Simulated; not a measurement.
# Atoms in SnO₂

SnO₂ in the trigonal space group P3̄m1, with a = 3.228 Å and c = 5.524 Å. The picture shows the structure after relaxing cell and atoms with PBE.

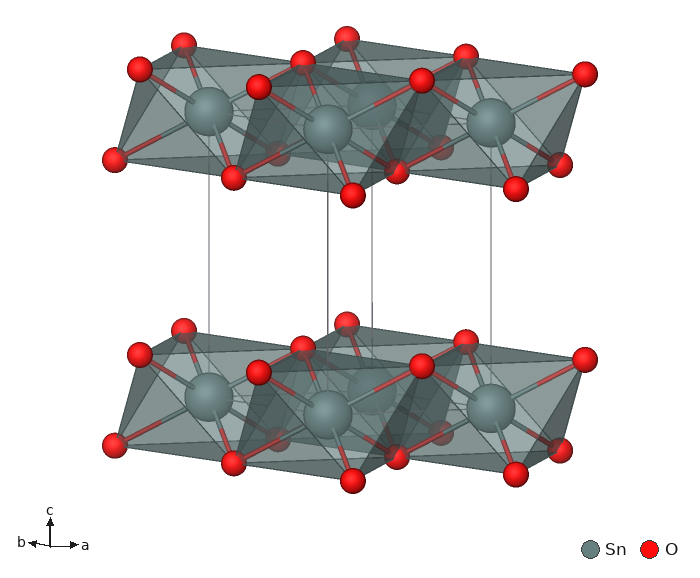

The Sn atoms sit inside the shaded polyhedra. Thin lines mark the conventional cell. Atoms beyond the cell are drawn where they complete the neighbours of those inside.

Around each Sn lie six O, at the corners of a distorted octahedron, 2.12 Å away. The SnO₆ octahedra share edges with one another. Each O is bound to three Sn. The bonds drawn link the atoms into layers; none run from one layer to the next.

The conventional cell holds 1 formula unit in 49.8 Å³, which makes a density of 5.02 g/cm³. The structure was constructed for the calculation and doesn't come from an experiment.

The run (cell relaxation, PBE, SnO2, 3 atoms, k-mesh 9×9×6, cutoff 420 eV) took 11 s on 4 threads of Arm Neoverse V2, shared host.
